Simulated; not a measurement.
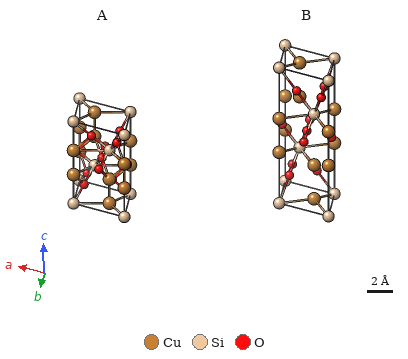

Two geometries of a crystal of Cu₂SiO₃ (built on the Li2GaCu3-166 type type), drawn at one scale. One is the start of a relaxation, the other its converged end. A ball-and-stick model of the conventional cell (3 times the calculation's cell), seen from a free direction. Lengths and directions refer to the drawn axes.

The calculation used an electronic-structure code, DFT, PBEsol, plane waves, PAW. (plane-wave cutoff 420 eV; k-point mesh 6 × 6 × 6; occupations fermi dirac; smearing width 0.03 eV; no spin polarisation; cell and atoms relaxed; force threshold 0.01 eV/Å; at most 120 steps)

**Which one is relaxed?**

Structure A is the relaxed one. The largest moves relative to the cell, 0.16 Å, are those of Cu atoms. O and Si stay in place. The drawn cell changes as follows: a = b 5.015 → 5.166 Å (+3.0 %), c 12.056 → 7.289 Å (−39.5 %); the volume changes by −35.8 %. Among the contacts that change: Cu–O 2.901 → 2.017 Å, Cu–Cu 3.009 → 2.145 Å, O–Si 2.477 → 1.924 Å, Cu–Si 2.939 → 2.986 Å. Among the angles between lasting bonds that change: Cu–Si–Cu 117.1° → 119.8°, Si–Cu–Si 117.1° → 119.8°, Cu–Si–Cu 62.9° → 60.2°. The space group stays R-3m (No. 166). After 11 accepted moves (14 points after the start) the energy has fallen by 1677 meV per atom. The largest force component goes from 0.026 to 0.0015 eV/Å. Pressure: −25.29 GPa at the start and −0.01 GPa at the end. The line search rejected the trial step at point 9 of the run, counted from 0. At 2 points the geometry stayed and the basis and grid were re-selected for the new cell (energy shift of 1.7 meV per atom at most each time).

Timing: the PBEsol relaxation behind this (6 atoms in its input) needed 31 s (wall time) on 2 threads of Intel Xeon Platinum 8488C (Sapphire Rapids), with a peak memory of 0.5 GiB. Command: `dft run input.yaml --threads 2 --pin off --max-ram 2211MiB --backend cpu --events-out ev --progress --plain --runs-dir out`. The host was shared, so the time is rough. The program was a development build.
